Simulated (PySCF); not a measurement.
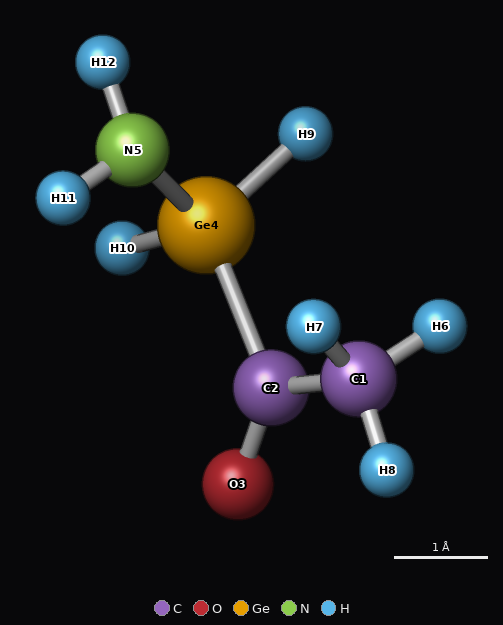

Figure 1. The structure as given in the input (ball-and-stick view, seen at an oblique angle; atoms are numbered from 1 in the order of the input). Sticks mark near contacts.

**C2H7GeNO: excited-state calculation**

The run: excited-state calculation of C2H7GeNO. Method and program: TDA KT3/def2-SVPD, vertical, gas phase, core orbitals frozen in the response (PySCF 2.14.0).

The geometry comes from this level: GFN2-xTB. It belongs to a series of runs on one base structure; here: KT3/def2-SVPD; 1 states, TDA.

## Output
```
coarse grid: 45384 points
cycle   1  E = -2297.8628694901  dE = -1.210e-01  |g| = 9.610e-01  |ddm| = 4.547e+00
cycle   2  E = -2296.2840849207  dE =  1.579e+00  |g| = 2.685e+00  |ddm| = 6.383e+00
cycle   3  E = -2298.0261769933  dE = -1.742e+00  |g| = 3.908e-01  |ddm| = 5.947e+00
cycle   4  E = -2298.0509770258  dE = -2.480e-02  |g| = 2.512e-01  |ddm| = 8.126e-01
cycle   5  E = -2298.0642469772  dE = -1.327e-02  |g| = 5.736e-02  |ddm| = 3.349e-01
cycle   6  E = -2298.0651324908  dE = -8.855e-04  |g| = 1.493e-02  |ddm| = 9.340e-02
cycle   7  E = -2298.0651851450  dE = -5.265e-05  |g| = 3.700e-03  |ddm| = 2.281e-02
cycle   8  E = -2298.0651885069  dE = -3.362e-06  |g| = 9.564e-04  |ddm| = 6.539e-03
final grid: 95264 points
cycle   9  E = -2298.0651916264  dE =  2.489e-07  |g| = 1.564e-03  |ddm| = 6.808e-03
cycle  10  E = -2298.0651897145  dE =  1.912e-06  |g| = 3.426e-03  |ddm| = 5.804e-03
cycle  11  E = -2298.0651920059  dE = -2.291e-06  |g| = 8.020e-04  |ddm| = 3.855e-03
cycle  12  E = -2298.0651921358  dE = -1.298e-07  |g| = 6.756e-05  |ddm| = 8.165e-04
cycle  13  E = -2298.0651921369  dE = -1.138e-09  |g| = 1.843e-05  |ddm| = 1.209e-04
cycle  14  E = -2298.0651921370  dE = -8.549e-11  |g| = 2.938e-06  |ddm| = 2.605e-05
```

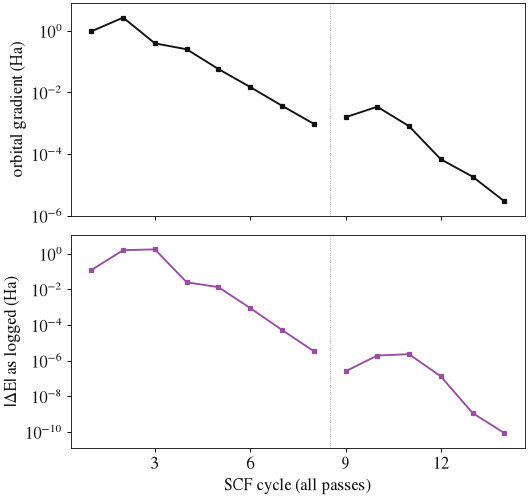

Figure 2. Convergence of the self-consistent field: orbital gradient and size of the energy change against the SCF cycle. The dotted line marks the change from a coarse to the final integration grid. The first 8 cycles use a coarse grid, the final grid takes over at cycle 9, and the field converges after 14 cycles in all.

```
converged SCF energy = -2298.0651921370

Static polarisability (au): isotropic 69.624, principal 57.869 70.132 80.873

Singlet excitations
state   eV       nm        f      main configurations
  1   3.5553    348.7   0.00186   H->L 0.99
```

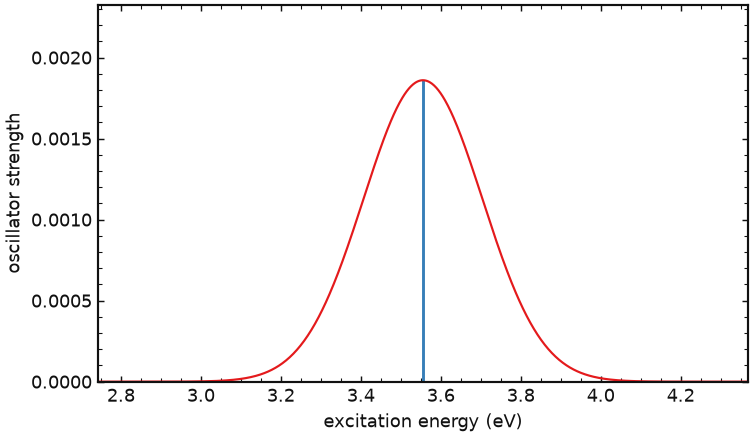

Figure 3. Computed excitations as sticks (degenerate states added up, dark ones marked on the axis), with a Gaussian envelope of 0.35 eV full width at half maximum, scaled to the tallest. Of the 1 states the lowest lies at 3.56 eV (f = 0.002); the strongest line is at 3.56 eV, or 349 nm (f = 0.002).

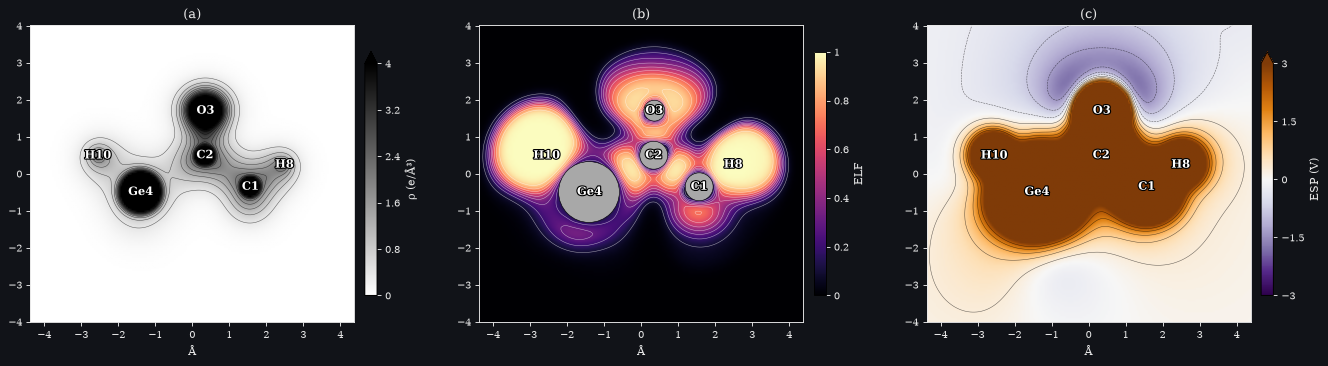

Figure 4. (a) total electron density; (b) electron localisation function; (c) molecular electrostatic potential on the plane of atoms C1, C2 and O3. Grey discs, where drawn, cover atomic cores. Atoms in the plane: C, O, Ge and H. C–O (1.20 Å): ρ is about 3.4 e/Å³ halfway; the ELF peaks at about 0.85 between the atoms (a double or triple bond). C–Ge (2.01 Å): ρ is about 0.83 e/Å³ halfway; the ELF peaks at about 0.95 in the valence shell of C, 0.7 Å from its nucleus, and is about 0.75 at the midpoint. C–H (1.09 Å): ρ is about 2 e/Å³ halfway; the ELF climbs to about 1 towards the hydrogen, as it does in any bond to H; a covalent bond by its length. Ge–H (1.52 Å): ρ is about 1.1 e/Å³ halfway, with its minimum of 0.93 e/Å³ about 0.9 Å from Ge; the ELF climbs to about 1 towards the hydrogen.

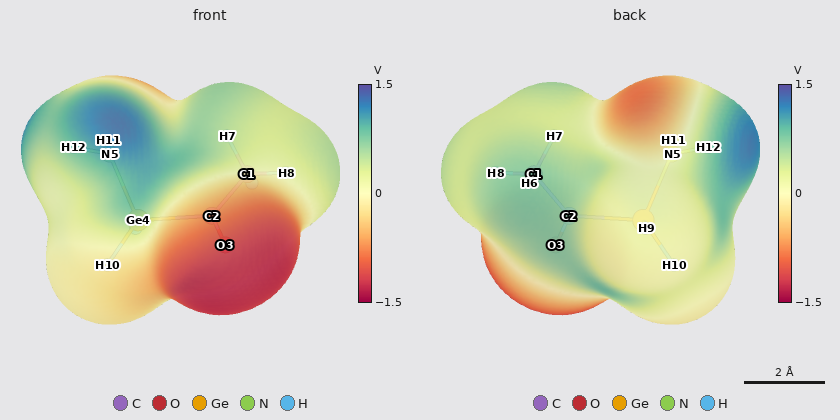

Figure 5. The molecular electrostatic potential painted on the density surface at 0.001 e/bohr³, seen at a tilt and from behind; red is negative and blue positive. Its dipole moment is 2.32 D.

The run was set up as follows.

## Input file
```
{"job": {"kind": "uv", "xc": "KT3", "basis": "def2-SVPD", "nstates": 1, "ntriplets": 0, "tda": true}, "charge": 0, "multiplicity": 1}
C     -1.651840     0.307627     0.789053
C     -0.987039    -0.652816    -0.144658
O     -1.579038    -1.339179    -0.936899
Ge     1.020691    -0.720824    -0.039708
N      1.581534     0.986531    -0.350113
H     -1.413303     0.012985     1.810588
H     -1.222345     1.295374     0.625659
H     -2.730182     0.331671     0.646913
H      1.565292    -1.016904     1.336473
H      1.551680    -1.761404    -1.006666
H      1.296245     1.394661    -1.230501
H      2.569503     1.161593    -0.232009
```

The first line tells a small driver script what to run in PySCF; the rest is the geometry in Å.

Launched with:
```bash
OMP_NUM_THREADS=1 python <driver script> task.json out
```

## Key numbers

```csv
quantity,value
outcome,converged
total energy,−2298.065192 hartree
HOMO,−5.61 eV
LUMO,−2.25 eV
dipole moment,2.32 D
mean polarisability,69.62 a.u.
lowest excitation,3.56 eV
hardware,"1 CPU thread, shared host"
wall time,19 s
peak memory,0.62 GiB
```

Settings noted for this run: KT3/def2-SVPD; 1 states, TDA. Spin–orbit coupling is left out, which matters for the heavy atoms.

Hardware: one thread of Intel Xeon 6975P-C. The machine was shared with other jobs.
